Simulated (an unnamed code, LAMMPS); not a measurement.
# Liquid K(F,Br) at 1100 K (94 atoms): cheaper and dearer calculations compared, part 3 of 4

Aim: see how far forces, energy, pressure and gap of liquid K(F,Br) at 1100 K (94 atoms) move when the settings change, and what each change costs. A setting counts as converged where the r.m.s. difference of forces stays under 1 % of the r.m.s. force.

unnamed code; Kohn-Sham DFT, PBE, PAW (set soft_2), plane waves.

The cell: 47 K, 18 F and 29 Br. The network of bonds at the start is that of the classical potential that made the cell. The ion parameters were fitted for water, not for melts. Only the Γ point is sampled, in a cell whose shortest periodic width is 15 Å.

So far. Step 6 (Support functions medium): Forces differ from the reference by 0.28 meV/Å r.m.s., 0.096 % of their size, well within a tolerance of 1 %; the energy by -1.7 meV/atom. It took 7 min and 21 cycles; the reference's time can't be set against it, since the two runs asked for unlike analyses. Step 7 (Cutoff 500 eV): Forces differ from the reference by 0.084 meV/Å r.m.s., 0.028 % of their size, well within a tolerance of 1 %; the energy by -1.1 meV/atom.

**8. Cutoff 200 eV**

A lower cutoff means fewer plane waves; the question is what that does to the forces. It goes from 420 to 200 eV.

input.yaml reads:

```yaml
crystal:
  lattice:
    - [15.4877, 0.0, 0.0]
    - [0.0, 15.4877, 0.0]
    - [0.0, 0.0, 15.4877]
  atoms:
    [... the 94 atom lines of step 3 ...]
kpoints:
  mp_grid: { grid: [1, 1, 1] }
hamiltonian:
  xc: pbe
scf:
  occupations: { method: fixed }
output:
  forces: true
  stress: true
  populations: true
  dos:
    method: { smearing: { sigma: 0.15 } }
    de: 0.1
    projected: { site_lists: { Br: [Br], F: [F], K: [K] } }
  eigenvalues: true
basis:
  ecutwfc: "200 eV"
```

Command:

```
dft run input.yaml --threads 8 --pin off --max-ram 15872MiB --backend cpu --events-out ev --progress --plain --runs-dir out
```

Numbers of over 12 decimals in the logs are rounded to 6 here.

Log:

```text
Warning: basis.ecutwfc = 200 eV is below the records' recommended 420 eV, and the density's cutoff is lower with it unless basis.ecutrho_ratio is high enough to keep the records' density cutoff: compare with a run at a higher cutoff
[...]
Crystal: 94 atoms, lattice volume = 3715.017 Å³
Basis set: ecut = 200 eV, 23847 PW (Γ), exchange–correlation on 144×144×144 points (8 copies of the dense FFT grid, shifted against one another)
Bands: 470, of which v1, the nominal top of the filled ones, is band 376 counted from 1 (375 counted from 0)
Symmetry: 1 space group operations
[...]
k-points: 1
[...]
SCF iter   1: F=—  HF=-167432.880582 eV  |F-HF|=—  |Δ(HF+E_count)|=         —  Δρ=7.34e-2  dr2=8.00e1  ethr=1.77e-3  ⟨swp⟩=5.0  Hψ=1478  notcnv=0  defer=92
[...]
SCF iter  11: F=-167408.192891 eV  HF=-167408.192891 eV  |F-HF|=5.36e-9  |Δ(HF+E_count)|=   3.13e-8  Δρ=7.77e-7  dr2=1.73e-8  ethr=1.33e-11  ⟨swp⟩=3.0  Hψ=1178  notcnv=0
SCF 1 converged in 11 iterations: F = -167408.192891 eV  dr2 = 1.73e-8
[...]
SCF converged after 11 iterations
Free energy (F): -167408.192891 eV
[...]
Internal energy: -167408.192891 eV  (E = F + TS)
E sigma→0 (E₀):  -167408.192891 eV
Fermi energy:    0.737889 eV
[...]
--- Forces (eV/Å), atoms counted from 1 ---
  atom   1  K      0.39707285     0.13014249    -0.17579195
  atom   2  K      0.02939040     0.16112294    -0.08842629
  atom   3  K      0.30273122     0.16850290    -0.32242596
  atom   4  K      0.26905802    -0.24706537    -0.70251711
  atom   5  K      0.33837602    -1.25488392    -0.23521196
  atom   6  K      0.18396967     0.31409166     0.53111713
  atom   7  K      0.22694271    -0.19916104     0.59544129
  atom   8  K     -0.00213699    -0.44340231    -0.20167158
  atom   9  K      0.19973303     0.05180596     0.39766651
  atom  10  K      0.45526890     0.35061372    -0.21825225
  atom  11  K     -0.18524335    -0.07828209     0.41232568
  atom  12  K     -0.29858853     0.13811435    -0.25245775
  atom  13  K      0.18629995     0.06390297    -0.13061759
  atom  14  K      0.13570026    -0.05492150     0.08067178
[...]
atom  93  Br     0.09621192     0.21962079     0.02073598
  atom  94  Br    -0.06966693     0.38865294    -0.18011139
  max |Σ_I F_I| component: 4.69e-4 eV/Å
--- Stress (GPa, compression-positive) ---
       -0.438133      -0.040178       0.088519
       -0.040178      -0.204293       0.215950
        0.088519       0.215950      -0.645882
  P = ⅓ Tr σ = -0.4294 GPa (-4.294 kbar)
--- Band table (eV) ---
[...]
--- Löwdin populations: 94 sites ---
  site symbol       q [e]
     0      K      8.2127
     1      K      8.2396
     2      K      8.1760
[...]
93     Br      7.6859
  spilling = 0.003417 (of n_electrons = 752.000000)
```

It took 29 s on 8 threads of Arm Neoverse N1, shared host; peak memory 1.8 GiB.

The program notes that the cutoff lies under the one recommended for these potentials.

Forces differ from the reference by 48 meV/Å r.m.s., 16 % of their size, far over a tolerance of 1 %; the energy by +2773 meV/atom and the gap by +0.0071 eV. The setting is coarser than the default on purpose.

**9. Functional LDA**

LDA has no gradient correction and tends to overbind.

This step: Kohn-Sham DFT, LDA, PAW (set soft_2), plane waves (unnamed code).

Edit input.yaml of step 8 so:

```diff
@@ -10,3 +10,3 @@
 hamiltonian:
-  xc: pbe
+  xc: lda
 scf:
@@ -22,3 +22 @@
   eigenvalues: true
-basis:
-  ecutwfc: "200 eV"
```

Log:

```text
[...]
Crystal: 94 atoms, lattice volume = 3715.017 Å³
Basis set: ecut = 420 eV, 72599 PW (Γ)
Bands: 470, of which v1, the nominal top of the filled ones, is band 376 counted from 1 (375 counted from 0)
Symmetry: 1 space group operations
[...]
k-points: 1
[...]
SCF iter   1: F=—  HF=-162856.625446 eV  |F-HF|=—  |Δ(HF+E_count)|=         —  Δρ=7.44e-3  dr2=1.62e0  ethr=1.77e-3  ⟨swp⟩=5.0  Hψ=1480  notcnv=0  defer=92
[...]
SCF iter   9: F=—  HF=-162856.201819 eV  |F-HF|=—  |Δ(HF+E_count)|=   3.17e-8  Δρ=2.48e-6  dr2=2.74e-7  ethr=5.91e-10  ⟨swp⟩=2.0  Hψ=709  notcnv=0  defer=86
SCF iter  10: F=-162856.201819 eV  HF=-162856.201819 eV  |F-HF|=1.11e-8  |Δ(HF+E_count)|=   4.13e-7  Δρ=1.06e-6  dr2=3.98e-8  ethr=1.33e-11  ⟨swp⟩=22.0  Hψ=3255  notcnv=0
SCF 1 converged in 10 iterations: F = -162856.201819 eV  dr2 = 3.98e-8
[...]
SCF converged after 10 iterations
Free energy (F): -162856.201819 eV
[...]
Internal energy: -162856.201819 eV  (E = F + TS)
E sigma→0 (E₀):  -162856.201819 eV
Fermi energy:    0.445678 eV
[...]
Σ components = -162856.201819   (vs F -162856.201819, Δ=0.00e0)
--- Forces (eV/Å), atoms counted from 1 ---
  atom   1  K      0.39885890     0.24728956    -0.27200084
  atom   2  K      0.00275955     0.05769257    -0.02515518
  atom   3  K      0.37714352     0.16390417    -0.36752097
  atom   4  K      0.12858060    -0.30959865    -0.76191678
[...]
atom  94  Br     0.03218422     0.41419555    -0.08228453
  max |Σ_I F_I| component: 2.27e-4 eV/Å
--- Stress (GPa, compression-positive) ---
       -2.050579      -0.032189       0.154246
       -0.032189      -1.897017       0.278502
        0.154246       0.278502      -2.389975
  P = ⅓ Tr σ = -2.1125 GPa (-21.125 kbar)
--- Band table (eV) ---
[...]
--- Löwdin populations: 94 sites ---
  site symbol       q [e]
     0      K      8.2251
     1      K      8.2503
     2      K      8.1950
[...]
93     Br      7.6647
  spilling = 0.004737 (of n_electrons = 752.000000)
```

Wall time 66 s (8 threads); peak memory 4.3 GiB.

Forces differ from the reference by 87 meV/Å r.m.s., 29 % of their size; the pressure by -1.7 GPa and the gap by -0.25 eV.

**10. Another setting: hamiltonian.dispersion = "d4"**

Changed here: hamiltonian.dispersion = "d4".

This step: Kohn-Sham DFT, PBE+D4, PAW (set soft_2), plane waves (unnamed code).

Edit input.yaml of step 9 so:

```diff
@@ -10,3 +10,4 @@
 hamiltonian:
-  xc: lda
+  xc: pbe
+  dispersion: d4
 scf:
@@ -18,3 +19,3 @@
   dos:
-    method: { smearing: { sigma: 0.15 } }
+    method: { smearing: { sigma: 0.1 } }
     de: 0.1
```

Log:

```text
[...]
Crystal: 94 atoms, lattice volume = 3715.017 Å³
Basis set: ecut = 420 eV, 72599 PW (Γ), exchange–correlation on 216×216×216 points (8 copies of the dense FFT grid, shifted against one another)
Bands: 470, of which v1, the nominal top of the filled ones, is band 376 counted from 1 (375 counted from 0)
Symmetry: 1 space group operations
[...]
k-points: 1
[...]
SCF iter   1: F=—  HF=-167676.437508 eV  |F-HF|=—  |Δ(HF+E_count)|=         —  Δρ=1.01e-3  dr2=1.44e-1  ethr=1.77e-3  ⟨swp⟩=5.0  Hψ=1480  notcnv=0  defer=92
[...]
SCF iter   9: F=—  HF=-167676.406040 eV  |F-HF|=—  |Δ(HF+E_count)|=   4.86e-7  Δρ=2.37e-6  dr2=1.40e-7  ethr=1.33e-11  ⟨swp⟩=20.0  Hψ=3457  notcnv=0
SCF iter  10: F=-167676.406040 eV  HF=-167676.406040 eV  |F-HF|=5.18e-9  |Δ(HF+E_count)|=   1.43e-8  Δρ=4.12e-7  dr2=5.96e-9  ethr=1.33e-11  ⟨swp⟩=4.0  Hψ=1302  notcnv=0
WARN: dispersion: an atom stands within reach of a switch of its C6 between two reference coordination numbers of its element: through that C6 alone, e_disp changes by 0.025 eV or more while the distances to its neighbours run over a stretch of 0.05 Å that contains this geometry (sites counted from 0 in the run's list of atoms or, [...]
SCF 1 converged in 10 iterations: F = -167676.406040 eV  dr2 = 5.96e-9
[...]
SCF converged after 10 iterations
Free energy (F): -167676.406040 eV
[...]
Internal energy: -167676.406040 eV  (E = F + TS)
E sigma→0 (E₀):  -167676.406040 eV
Fermi energy:    0.737336 eV
[...]
Σ components = -167676.406040   (vs F -167676.406040, Δ=0.00e0)
--- Forces (eV/Å), atoms counted from 1 ---
  atom   1  K      0.38926455     0.14016219    -0.22096865
  atom   2  K     -0.04333240    -0.11759129    -0.27205429
  atom   3  K      0.28605508     0.19685895    -0.28467630
  atom   4  K      0.26285409    -0.30965924    -0.72304775
[...]
atom  94  Br     0.23302645     0.22384928    -0.33831354
  max |Σ_I F_I| component: 2.15e-5 eV/Å
--- Stress (GPa, compression-positive) ---
       -0.618649      -0.068165       0.082412
       -0.068165      -0.454455       0.265806
        0.082412       0.265806      -0.753756
  P = ⅓ Tr σ = -0.6090 GPa (-6.090 kbar)
--- Band table (eV) ---
[...]
--- Löwdin populations: 94 sites ---
  site symbol       q [e]
     0      K      8.2151
     1      K      8.2390
     2      K      8.1842
[...]
93     Br      7.6853
  spilling = 0.004314 (of n_electrons = 752.000000)
```

Wall time 73 s (8 threads); peak memory 4.7 GiB; 9.3 min of CPU time.

The program notes that the dispersion model switches parameters near this geometry.

Forces differ from the reference by 57 meV/Å r.m.s., 19 % of their size; the pressure by -0.17 GPa. The program warns that the dispersion model switches parameters near this geometry, so part of the change in forces and pressure may be an artefact.

**11. What each setting buys**

Each row is set against the plane-wave reference (Kohn-Sham DFT, PBE, PAW (set soft_2), plane waves; r.m.s. force component 0.298 eV/Å). Energies are set beside the reference only for runs with its functional, potentials and electron count. The program adds a Pulay correction for the finite basis to its stress, so pressure follows the cutoff otherwise than in a code without one. Times are for 8 threads of Arm Neoverse N1, shared host. The reference's time includes grids, which some other runs skip.

| run | Δ force, r.m.s. (meV/Å) | share of r.m.s. force (%) | Δ energy (meV/atom) | Δ pressure (GPa) | Δ gap (eV) | cycles | time | host memory (GiB) |
| --- | --- | --- | --- | --- | --- | --- | --- | --- |
| reference | - | - | - | - | - | 10 | 82 s | 4.7 |
| r2SCAN+rVV10 (500 eV) | 30.3 | 10.2 | - | -0.816 | 0.429 | 10 | 6.3 min | 12 |
| spin polarised § | 0.006 | 0.002 | 0 | 0 | 0 | 19 | 1.8 min | 5.5 |
| support functions medium | 0.285 | 0.0959 | -1.66 | 0.0012 | -0.0011 | 21 | 7 min | 8.1 |
| cutoff 500 eV | 0.084 | 0.0282 | -1.07 | 4.0e-4 | 1.0e-4 | 10 | 91 s | 6.0 |
| cutoff 200 eV | 48.0 | 16.1 | 2773 | 0.0105 | 0.0071 | 11 | 29 s | 1.8 |
| functional LDA | 86.6 | 29.1 | - | -1.67 | -0.250 | 10 | 66 s | 4.3 |
| hamiltonian.dispersion = "d4" ‡ | 57.5 | 19.3 | - | -0.169 | 0 | 10 | 73 s | 4.7 |

‡ The program warns that the dispersion model switches parameters near this geometry, so part of these differences may be an artefact. § No starting moments were typed, so this run doesn't test for magnetism.

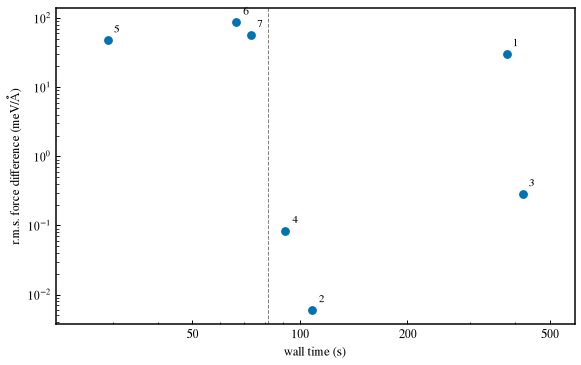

Force difference from the reference against wall time; the dashed line marks the reference's time. Points: 1 r2SCAN+rVV10 (500 eV); 2 spin polarised; 3 support functions medium; 4 cutoff 500 eV; 5 cutoff 200 eV; 6 functional LDA; 7 hamiltonian.dispersion = "d4".

**12. What the reference run shows**

With the settings judged, the reference run is read for its physics.

Length of the force by element:

| element | coordination | atoms | mean length of the force (eV/Å) | spread | least | most |
| --- | --- | --- | --- | --- | --- | --- |
| Br | all | 29 | 0.417 | 0.170 | 0.174 | 0.939 |
| F | all | 18 | 0.480 | 0.172 | 0.218 | 0.845 |
| K | all | 47 | 0.500 | 0.239 | 0.106 | 1.27 |

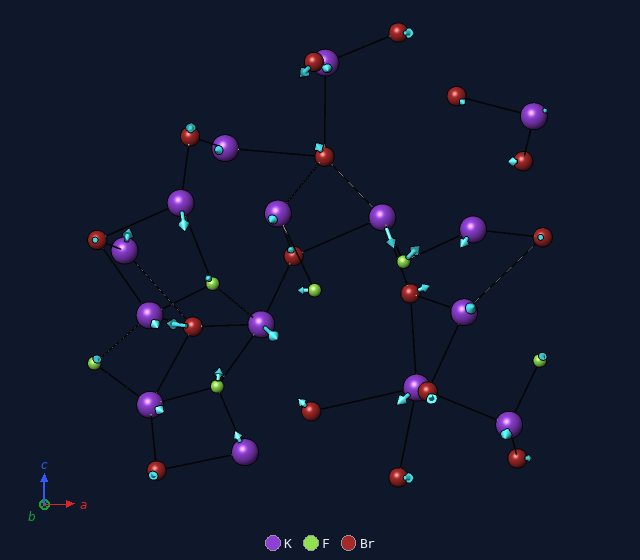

Forces as arrows; the longest in the cell is 1.27 eV/Å. Drawn is a slice 6 Å thick, seen along the normal of the ac plane.

Intrinsic-atomic-orbital charges by element:

| element | coordination | atoms | mean charge (e) | spread | least | most |
| --- | --- | --- | --- | --- | --- | --- |
| Br | all | 29 | -0.748 | 0.0147 | -0.792 | -0.707 |
| F | all | 18 | -0.880 | 0.0064 | -0.891 | -0.868 |
| K | all | 47 | 0.798 | 0.0245 | 0.745 | 0.875 |

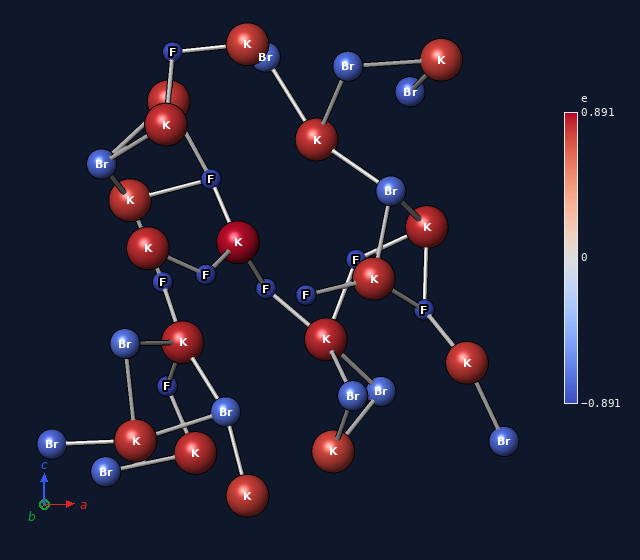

Atoms coloured by intrinsic-atomic-orbital charge. Drawn is a slice 6 Å thick, seen along the normal of the ac plane.

States in the cell by windows of 1 eV, zero at the Fermi level; the larger projections on atomic orbitals stand beside the total:

| from (eV) | to (eV) | total | Br p | F p | K s |
| --- | --- | --- | --- | --- | --- |
| -10 | -4 | 0.0 | 0.0 | 0.0 | 0.0 |
| -4 | -3 | 6.0 | 0.1 | 5.7 | 0.1 |
| -3 | -2 | 47.8 | 14.3 | 31.3 | 1.3 |
| -2 | -1 | 160.6 | 105.3 | 48.9 | 3.8 |
| -1 | 0 | 66.2 | 45.8 | 18.7 | 0.8 |
| 0 | 1 | 1.3 | 1.3 | 0.0 | 0.0 |
| 1 | 2 | 0.0 | 0.0 | 0.0 | 0.0 |
| 2 | 3 | 2.0 | 0.0 | 0.0 | 1.6 |
| 3 | 4 | 13.8 | 0.8 | 0.2 | 10.3 |
| 4 | 5 | 34.6 | 1.5 | 0.4 | 21.4 |

The curve was stored every 0.10 eV, coarse against its broadening of 0.08 eV, so these counts are rough.

With fixed occupations the program's Fermi level is the highest filled level; weight inside the gap is the broadening of levels at its edges.

Between -26 and -10 eV lie 376 more states.

The stored curve holds about 658 of the 752 electrons; the rest, give or take the few that broadening carries across the Fermi level, lie in deeper levels below its range.

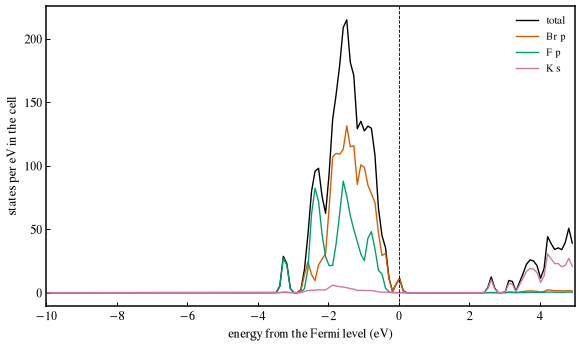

Total and projected density of states, with the broadening of the input.

The levels nearest the highest filled one (over half full), pooled over k-points and spins:

| level less the highest filled one (eV) | occupation |
| --- | --- |
| -0.499 | 2 |
| -0.481 | 2 |
| -0.417 | 2 |
| -0.398 | 2 |
| -0.326 | 2 |
| 0 | 2 |
| 2.63 | 0 |
| 3.18 | 0 |
| 3.49 | 0 |
| 3.63 | 0 |
| 3.69 | 0 |
| 3.77 | 0 |

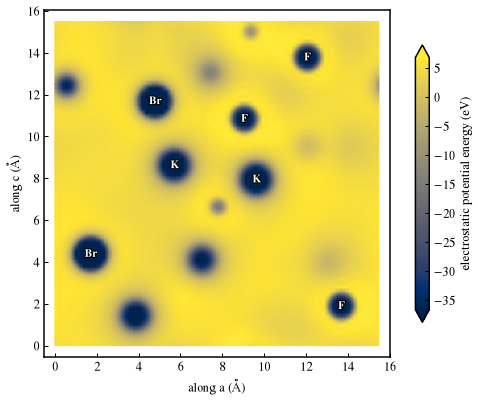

Electrostatic potential energy in the ac plane at fractional y = 0.129, with atoms of K and F and Br within 0.2 Å of it. With pseudopotentials it is smooth inside the atoms' cores, unlike the true potential. The map starts off the cell's origin, so that atoms lie inside it.

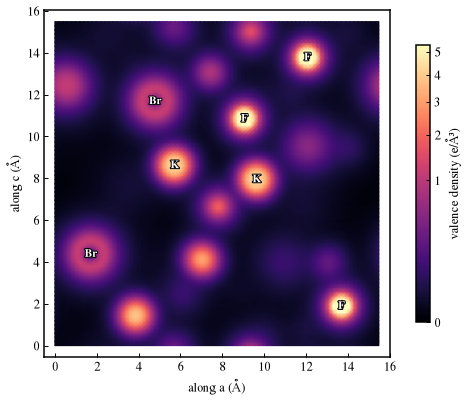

Valence density in the ac plane at fractional y = 0.129, with atoms of K and F and Br within 0.2 Å of it. It is the smooth field of the valence electrons, not physical close to the nuclei. The map starts off the cell's origin, so that atoms lie inside it. The colour scale is stretched toward low values.

Mean intrinsic-atomic-orbital charges: Br -0.75, F -0.88, K +0.80 e. The largest share in the top eV of filled states is Br p (70 % of the projected weight), and in the lowest eV of empty states K s (85 % of the projected weight).

(Continued in part 4 of 4.)

[Logs are printed without paths, hosts, clocks, repeated set-up lines and the standing remarks that a program may print on its own settings, such as how far it seeks lower states.]

[Hosts, paths, dates, database ids (printed as entryN), source tags and the programs' standing remarks are cut or masked in the printed files.]
